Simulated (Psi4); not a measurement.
**Run report: SnH$_{2}$F$_{2}$, geometry relaxation**

SnH$_{2}$F$_{2}$, SMILES [F][SnH2][F], computed with PBE0/def2-TZVP, RKS, dispersion D4, core potentials def2 (Psi4 1.11).

The geometry comes from this level: PBE0-D4/def2-TZVP.

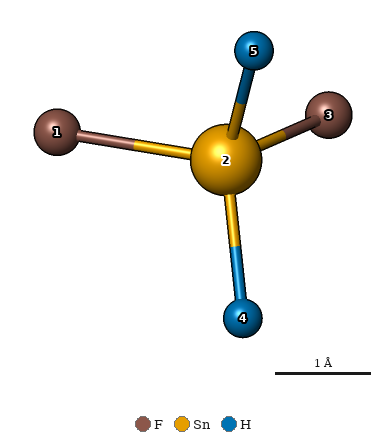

Figure 1. The structure as given in the input (ball-and-stick view, seen at a tilt; atoms are numbered from 1 in the order of the input). Sticks mark near contacts.

The input (calc.dat)
```
memory 1600 mb

molecule molecule1 {
  0 1
  F     -0.343500    -0.356300     1.741400
  Sn     0.128900    -0.073200    -0.086200
  F     -1.231200     1.110700    -0.712400
  H     -0.087400    -1.547100    -0.889100
  H      1.583200     0.792100    -0.095000
}

set globals {
  geom_maxiter 60
}

optimize("pbe0-d4/def2-TZVP")
```

Command:
```bash
psi4 calc.dat calc.out -n 1
```

The program's output
```
Psi4 1.11 release

gradient() will perform analytic gradient computation.

   => Loading Basis Set <=

    Name: DEF2-TZVP
    Role: ORBITAL
    Keyword: BASIS

    !!!  WARNING: ECP capability is in beta. Please check occupations closely.  !!!

   => PBE0-D4(BJ,EEQ)ATM: Empirical Dispersion <=

        a1 =       0.400856
        a2 =       5.029288
       alp =      16.000000
        s6 =       1.000000
        s8 =       1.200655
        s9 =       1.000000
        ga =       3.000000
        gc =       2.000000
        wf =       6.000000

         ---------------------------------------------------------
                                   SCF
                              RKS Reference
                        1 Threads,   1525 MiB Core
         ---------------------------------------------------------

  ==> Geometry <==

    Molecular point group: c1
    Full point group: C1

    Geometry (in Angstrom), charge = 0, multiplicity = 1:

       Center              X                  Y                   Z               Mass
    ------------   -----------------  -----------------  -----------------  -----------------
         F           -0.262494999286    -0.386282531600     1.689985160600    18.998403162730
         SN           0.209905000714    -0.103182531600    -0.137614839400   119.902201630000
         F           -1.150194999286     1.080717468400    -0.763814839400    18.998403162730
         H           -0.006394999286    -1.577082531600    -0.940514839400     1.007825032230
         H            1.664205000714     0.762117468400    -0.146414839400     1.007825032230

  Running in c1 symmetry.

  Rotational constants: A =      0.35630  B =      0.18813  C =      0.13175 [cm^-1]
  Rotational constants: A =  10681.54834  B =   5640.00999  C =   3949.61963 [MHz]
  Nuclear repulsion =  144.609737025789201

  Charge       = 0
  Multiplicity = 1
  Electrons    = 42
  Nalpha       = 21
  Nbeta        = 21

  ==> Algorithm <==

  SCF Algorithm Type is DF.
  DIIS enabled.
  MOM disabled.
  Fractional occupation disabled.
  Guess Type is SAD.
  Energy threshold   = 1.00e-08
  Density threshold  = 1.00e-08
  Integral threshold = 1.00e-12

  ==> Primary Basis <==

  Basis Set: DEF2-TZVP
    Blend: DEF2-TZVP
    Number of shells: 46
    Number of basis functions: 124
    Number of Cartesian functions: 143
    Spherical Harmonics?: true
    Max angular momentum: 3

  Core potential: DEF2-TZVP
    Number of shells: 4
    Number of ECP primitives: 18
    Number of ECP core electrons: 28
    Max angular momentum: 3

  ==> DFT Potential <==

   => LibXC <=

    Version 7.1.2

   => Composite Functional: PBE0-D4BJEEQATM <=

    PBE0-d4bjeeqatm Hyb-GGA Exchange-Correlation Functional

    Deriv               =              1
    GGA                 =           TRUE
    Meta                =          FALSE

    Exchange Hybrid     =           TRUE
    MP2 Hybrid          =          FALSE

   => Exchange Functionals <=

    0.7500   Perdew, Burke & Ernzerhof

   => Exact (HF) Exchange <=

    0.2500               HF

   => Correlation Functionals <=

    1.0000   Perdew, Burke & Ernzerhof

   => LibXC Density Thresholds  <==

    XC_HYB_GGA_XC_PBEH:  1.00E-15

   => Molecular Quadrature <=

    Radial Scheme          =       TREUTLER
    Pruning Scheme         =           NONE
    Nuclear Scheme         =       TREUTLER

    Blocking Scheme        =         OCTREE
    BS radius alpha        =              1
    Pruning alpha          =              1
    Radial Points          =             75
    Spherical Points       =            302
    Total Points           =         109585
    Total Blocks           =            892
    Max Points             =            255
    Max Functions          =            121
    Weights Tolerance      =       1.00E-15

   => Loading Basis Set <=

    Name: (DEF2-TZVP AUX)
    Role: JKFIT
    Keyword: DF_BASIS_SCF

  ==> Integral Setup <==

  DFHelper Memory: AOs need 0.050 GiB; user supplied 0.833 GiB.
  SCF_SUBTYPE=INCORE selected. In-core MEM_DF algorithm will be used.
  Using in-core AOs.

  ==> MemDFJK: Density-Fitted J/K Matrices <==

    J tasked:                   Yes
    K tasked:                   Yes
    wK tasked:                   No
    Memory [MiB]:               852
    Algorithm:                 Core
    Schwarz Cutoff:           1E-12
    Mask sparsity (%):       3.2128
    Fitting Condition:        1E-10

   => Auxiliary Basis Set <=

  Basis Set: (DEF2-TZVP AUX)
    Blend: DEF2-UNIVERSAL-JKFIT
    Number of shells: 108
    Number of basis functions: 408
    Number of Cartesian functions: 535
    Spherical Harmonics?: true
    Max angular momentum: 5

  Cached 100.0% of DFT collocation blocks in 0.285 [GiB].

  Minimum eigenvalue in the overlap matrix is 3.8694959958E-03.
  Reciprocal condition number of the overlap matrix is 8.7329652097E-04.
    Using symmetric orthogonalization.

  ==> Pre-Iterations <==

  SCF Guess: Superposition of Atomic Densities via on-the-fly atomic UHF (no occupation information).

 WARNING: Atomic UHF is not converging! Try casting from a smaller basis or call Rob at CCMST.
   -------------------------
    Irrep   Nso     Nmo
   -------------------------
     A        124     124
   -------------------------
    Total     124     124
   -------------------------

  ==> Iterations <==

                           Total Energy        Delta E     RMS |[F,P]|

   @DF-RKS iter SAD:  -413.41649599836069   -4.13416e+02   0.00000e+00
   @DF-RKS iter   1:  -414.93458096236060   -1.51808e+00   6.33109e-03 DIIS/ADIIS
   @DF-RKS iter   2:  -414.73467017539571    1.99911e-01   9.30521e-03 DIIS/ADIIS
   @DF-RKS iter   3:  -415.12903515196092   -3.94365e-01   1.56356e-03 DIIS/ADIIS
   @DF-RKS iter   4:  -415.14072413102741   -1.16890e-02   1.64133e-04 DIIS/ADIIS
   @DF-RKS iter   5:  -415.14082080921389   -9.66782e-05   4.59222e-05 DIIS
   @DF-RKS iter   6:  -415.14083218618521   -1.13770e-05   1.13112e-05 DIIS
   @DF-RKS iter   7:  -415.14083267553906   -4.89354e-07   5.07653e-06 DIIS
   @DF-RKS iter   8:  -415.14083278812893   -1.12590e-07   1.15746e-06 DIIS
   @DF-RKS iter   9:  -415.14083279440496   -6.27603e-09   1.66771e-07 DIIS
   @DF-RKS iter  10:  -415.14083279455667   -1.51715e-10   1.62711e-08 DIIS
   @DF-RKS iter  11:  -415.14083279455912   -2.44427e-12   3.13092e-09 DIIS
  Energy and wave function converged.

  ==> Post-Iterations <==

   Electrons on quadrature grid:
      Ntotal   =   41.9999761403 ; deviation = -2.386e-05

    Orbital Energies [Eh]
    ---------------------

    Doubly Occupied:

       1A    -24.731261     2A    -24.731252     3A     -5.194008
       4A     -3.528424     5A     -3.527687     6A     -3.524677
       7A     -1.191996     8A     -1.182960     9A     -1.092910
      10A     -1.091523    11A     -1.089517    12A     -1.079797
      13A     -1.062417    14A     -0.565388    15A     -0.444324
      16A     -0.437492    17A     -0.435593    18A     -0.407398
      19A     -0.402003    20A     -0.396534    21A     -0.362745

    Virtual:

      22A     -0.035379    23A     -0.028652    24A     -0.009222
      25A      0.074963    26A      0.093977    27A      0.109312
      28A      0.139821    29A      0.162636    30A      0.182032
      31A      0.236387    32A      0.268601    33A      0.288330
      34A      0.320934    35A      0.359111    36A      0.391376
      37A      0.574712    38A      0.597504    39A      0.628553
      40A      0.640773    41A      0.645542    42A      0.653601
      43A      0.654875    44A      0.665415    45A      0.747478
      46A      0.759191    47A      0.766981    48A      0.794108
      49A      0.899305    50A      0.908748    51A      0.913936
      52A      0.973137    53A      0.997030    54A      1.031738
      55A      1.051318    56A      1.078399    57A      1.130404
      58A      1.199919    59A      1.267730    60A      1.588335
      61A      1.677650    62A      1.678794    63A      1.760629
      64A      1.962259    65A      1.990282    66A      1.997550
      67A      2.006615    68A      2.020840    69A      2.026248
      70A      2.129861    71A      2.134119    72A      2.182156
      73A      2.235884    74A      2.253169    75A      2.374004
      76A      2.410320    77A      2.457212    78A      2.492150
      79A      2.513634    80A      2.535947    81A      2.633608
      82A      2.676047    83A      2.717313    84A      2.743060
      85A      3.263942    86A      3.273060    87A      3.278861
      88A      3.323508    89A      3.362035    90A      3.591041
      91A      3.838117    92A      3.985299    93A      4.042030
      94A      6.898982    95A      6.902334    96A      6.906143
      97A      6.915652    98A      6.916923    99A      6.918620
     100A      6.918891   101A      6.921236   102A      6.926137
     103A      6.926541   104A      6.930296   105A      6.931595
     106A      6.946651   107A      6.951663   108A      8.310898
     109A      8.322086   110A      8.332930   111A      8.348187
     112A      8.484630   113A      8.484763   114A      8.486204
     115A      8.512403   116A      8.737737   117A      8.749398
     118A     36.447247   119A     36.919139   120A     36.921724
     121A     36.931433   122A     56.922560   123A     56.949335
     124A    113.624962

    Final Occupation by Irrep:
              A
    DOCC [    21 ]
    NA   [    21 ]
    NB   [    21 ]

  @DF-RKS Final Energy:  -415.14083279455912

   => Energetics <=

    Nuclear Repulsion Energy =            144.6097370257892010
    One-Electron Energy =                -945.2854785944850846
    Two-Electron Energy =                 415.6620417696736354
    DFT Exchange-Correlation Energy =     -30.1250829531965323
    Empirical Dispersion Energy =          -0.0020500423403195
    VV10 Nonlocal Energy =                  0.0000000000000000
    Total Energy =                       -415.1408327945591168

Computation Completed

Properties will be evaluated at   0.000000,   0.000000,   0.000000 [a0]

Properties computed using the SCF density matrix

 Multipole Moments:

 ------------------------------------------------------------------------------------
     Multipole            Electronic (a.u.)      Nuclear  (a.u.)        Total (a.u.)
 ------------------------------------------------------------------------------------

 L = 1.  Multiply by 2.5417464519 to convert [e a0] to [Debye]
 Dipole X            :         13.2157823          -12.1669827            1.0487996
 Dipole Y            :         -6.4964067            5.9808578           -0.5155488
 Dipole Z            :         -8.6642044            7.9766790           -0.6875254
 Magnitude           :                                                    1.3558992

 ------------------------------------------------------------------------------------

	total time  =          6 seconds =       0.10 minutes

         ------------------------------------------------------------
                                   SCF GRAD
         ------------------------------------------------------------

  ==> Geometry <==

    Molecular point group: c1
    Full point group: C1

    Geometry (in Angstrom), charge = 0, multiplicity = 1:

       Center              X                  Y                   Z               Mass
    ------------   -----------------  -----------------  -----------------  -----------------
         F           -0.262494999286    -0.386282531600     1.689985160600    18.998403162730
         SN           0.209905000714    -0.103182531600    -0.137614839400   119.902201630000
         F           -1.150194999286     1.080717468400    -0.763814839400    18.998403162730
         H           -0.006394999286    -1.577082531600    -0.940514839400     1.007825032230
         H            1.664205000714     0.762117468400    -0.146414839400     1.007825032230

  Nuclear repulsion =  144.609737025789201

  ==> Basis Set <==

  Basis Set: DEF2-TZVP
    Blend: DEF2-TZVP
    Number of shells: 46
    Number of basis functions: 124
    Number of Cartesian functions: 143
    Spherical Harmonics?: true
    Max angular momentum: 3

  Core potential: DEF2-TZVP
    Number of shells: 4
    Number of ECP primitives: 18
    Number of ECP core electrons: 28
    Max angular momentum: 3

  ==> DFJKGrad: Density-Fitted SCF Gradients <==

    Gradient:                    1
    J tasked:                  Yes
    K tasked:                  Yes
    wK tasked:                  No
    Integrals threads:           1
    Memory [MiB]:             1144
    Schwarz Cutoff:          1E-12
    Fitting Condition:       1E-10

   => Auxiliary Basis Set <=

  Basis Set: (DEF2-TZVP AUX)
    Blend: DEF2-UNIVERSAL-JKFIT
    Number of shells: 108
    Number of basis functions: 408
    Number of Cartesian functions: 535
    Spherical Harmonics?: true
    Max angular momentum: 5

  ==> DFT Potential <==

   => LibXC <=

    Version 7.1.2

   => Composite Functional: PBE0-D4BJEEQATM <=

    PBE0-d4bjeeqatm Hyb-GGA Exchange-Correlation Functional

    Deriv               =              1
    GGA                 =           TRUE
    Meta                =          FALSE

    Exchange Hybrid     =           TRUE
    MP2 Hybrid          =          FALSE

   => Exchange Functionals <=

    0.7500   Perdew, Burke & Ernzerhof

   => Exact (HF) Exchange <=

    0.2500               HF

   => Correlation Functionals <=

    1.0000   Perdew, Burke & Ernzerhof

   => LibXC Density Thresholds  <==

    XC_HYB_GGA_XC_PBEH:  1.00E-15

   => Molecular Quadrature <=

    Radial Scheme          =       TREUTLER
    Pruning Scheme         =           NONE
    Nuclear Scheme         =       TREUTLER

    Blocking Scheme        =         OCTREE
    BS radius alpha        =              1
    Pruning alpha          =              1
    Radial Points          =             75
    Spherical Points       =            302
    Total Points           =         109585
    Total Blocks           =            892
    Max Points             =            255
    Max Functions          =            121
    Weights Tolerance      =       1.00E-15

  -Total Gradient:
     Atom            X                  Y                   Z
    ------   -----------------  -----------------  -----------------
       1       -0.000106088138     0.000084059804    -0.000028167129
       2       -0.000008627945     0.000001000126     0.000024669866
       3       -0.000065765372     0.000004814377     0.000121489121
       4        0.000007885839     0.000011264734     0.000004409876
       5       -0.000007932703    -0.000012300432    -0.000004305572

	total time  =          2 seconds =       0.03 minutes

    			-----------------------------------------

    			 OPTKING 3.0: for geometry optimizations

    			        with contributions from

    			-----------------------------------------

	                            ===> Fragment 1 <==

	 Z (Atomic Numbers)          Masses                          Geom
	       9.000000            18.998403         -0.49604366 -0.72996819  3.19360911
	      50.000000            119.902202         0.39666296 -0.19498673 -0.26005436
	       9.000000            18.998403         -2.17355354  2.04226003 -1.44340086
	       1.000000             1.007825         -0.01208480 -2.98025406 -1.77731546
	       1.000000             1.007825          3.14489167  1.44019329 -0.27668395

	 - Coordinate -           - BOHR/RAD -       - ANG/DEG -
	 R(1,2)           =         3.607066           1.908777
	 R(2,3)           =         3.607159           1.908826
	 R(2,4)           =         3.197948           1.692281
	 R(2,5)           =         3.197945           1.692280
	 B(1,2,3)         =         1.802616         103.282264
	 B(1,2,4)         =         1.868643         107.065366
	 B(1,2,5)         =         1.868683         107.067643
	 B(3,2,4)         =         1.868650         107.065761
	 B(3,2,5)         =         1.868673         107.067068
	 B(4,2,5)         =         2.156412         123.553306
	 O(1,2,3,4)       =         1.113053          63.773261
	 O(1,2,3,5)       =        -1.113008         -63.770662
	 O(1,2,4,5)       =         0.901306          51.641016
	 O(3,2,1,4)       =        -1.113049         -63.773015
	 O(3,2,1,5)       =         1.113014          63.771020
	 O(3,2,4,5)       =        -0.901310         -51.641248
	 O(4,2,1,3)       =         1.078233          61.778219
	 O(4,2,1,5)       =        -0.752662         -43.124375
	 O(4,2,3,5)       =         0.752662          43.124382
	 O(5,2,1,3)       =        -1.078179         -61.775087
	 O(5,2,1,4)       =         0.752651          43.123721
	 O(5,2,3,4)       =        -0.752656         -43.124006

	        --- Internal Coordinate Step in ANG or DEG, aJ/ANG or AJ/DEG ---
	-------------------------------------------------------------------------------
	           Coordinate      Previous         Force          Change          New
	           ----------      --------        ------          ------        ------
	               R(1,2)       1.90878        0.00035        0.00012       1.90889
	               R(2,3)       1.90883        0.00016        0.00005       1.90888
	               R(2,4)       1.69228       -0.00008       -0.00005       1.69224
	               R(2,5)       1.69228       -0.00007       -0.00004       1.69223
	             B(1,2,3)     103.28226        0.00001        0.05646     103.33873
	             B(1,2,4)     107.06537       -0.00000       -0.02066     107.04471
	             B(1,2,5)     107.06764       -0.00000       -0.02137     107.04627
	             B(3,2,4)     107.06576       -0.00000       -0.02107     107.04469
	             B(3,2,5)     107.06707       -0.00000       -0.02145     107.04562
	             B(4,2,5)     123.55331        0.00001        0.03563     123.58894
	           O(1,2,3,4)      63.77326       -0.00000       -0.02134      63.75192
	           O(1,2,3,5)     -63.77066        0.00000        0.02054     -63.75013
	           O(1,2,4,5)      51.64102        0.00001        0.02792      51.66894
	           O(3,2,1,4)     -63.77301        0.00000        0.02109     -63.75193
	           O(3,2,1,5)      63.77102       -0.00000       -0.02049      63.75053
	           O(3,2,4,5)     -51.64125       -0.00001       -0.02854     -51.66979
	           O(4,2,1,3)      61.77822        0.00000        0.01734      61.79556
	           O(4,2,1,5)     -43.12438        0.00000        0.00760     -43.11677
	           O(4,2,3,5)      43.12438       -0.00000       -0.00716      43.11722
	           O(5,2,1,3)     -61.77509       -0.00000       -0.01829     -61.79338
	           O(5,2,1,4)      43.12372       -0.00000       -0.00740      43.11632
	           O(5,2,3,4)     -43.12401        0.00000        0.00706     -43.11695
	-------------------------------------------------------------------------------

	                                 ==> Convergence Check <==

	Measures of convergence in internal coordinates in au.

	Criteria marked as inactive (o), active & met (*), and active & unmet ( ).

	----------------------------------------------------------------------------------------------~
	   Step    Total Energy     Delta E     Max Force     RMS Force      Max Disp      RMS Disp   ~
	----------------------------------------------------------------------------------------------~
	  Convergence Criteria     1.00e-06 *    3.00e-04 *             o    1.20e-03 *             o~
	----------------------------------------------------------------------------------------------~
	     1    -415.14083279   -4.15e+02      1.43e-04 *    5.55e-05 o    9.85e-04 *    3.84e-04 o  ~
	----------------------------------------------------------------------------------------------

Next Geometry in Ang
	Fragment 1 (Ang)

	    F  -0.2618420086  -0.3868278800   1.6902359655
	   Sn   0.2098385425  -0.1031509534  -0.1375820131
	    F  -1.1498982737   1.0807914451  -0.7646502877
	    H  -0.0069514891  -1.5770270372  -0.9402975264
	    H   1.6638782324   0.7625017674  -0.1460803353

    Final optimized geometry and variables:
    Molecular point group: c1
    Full point group: C1

    Geometry (in Angstrom), charge = 0, multiplicity = 1:

    F           -0.262494999286    -0.386282531600     1.689985160600
    SN           0.209905000714    -0.103182531600    -0.137614839400
    F           -1.150194999286     1.080717468400    -0.763814839400
    H           -0.006394999286    -1.577082531600    -0.940514839400
    H            1.664205000714     0.762117468400    -0.146414839400

    Psi4 run time: 0:00:09.19
```

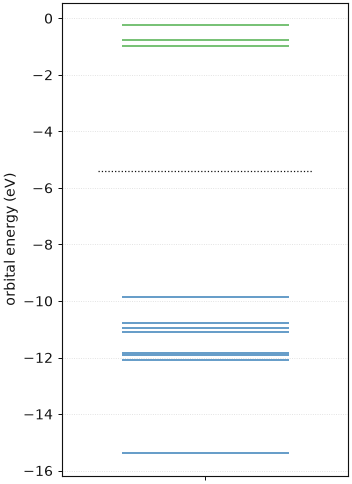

Figure 2. Orbital energies near the frontier; the dotted line parts filled from empty levels, and levels within 0.02 eV of each other stand side by side. Highest filled −9.87 eV, lowest empty −0.96 eV, 8.91 eV apart.

Summary

```csv
quantity,value
outcome,converged
total energy,−415.140833 hartree
dispersion energy,−0.002050 hartree
basis functions,124
HOMO,−9.87 eV
LUMO,−0.96 eV
dipole moment,3.45 D
hardware,"1 thread of Intel Xeon (Granite Rapids), 64 GiB of memory available, shared host"
wall time,10 s
peak memory,0.56 GiB
```
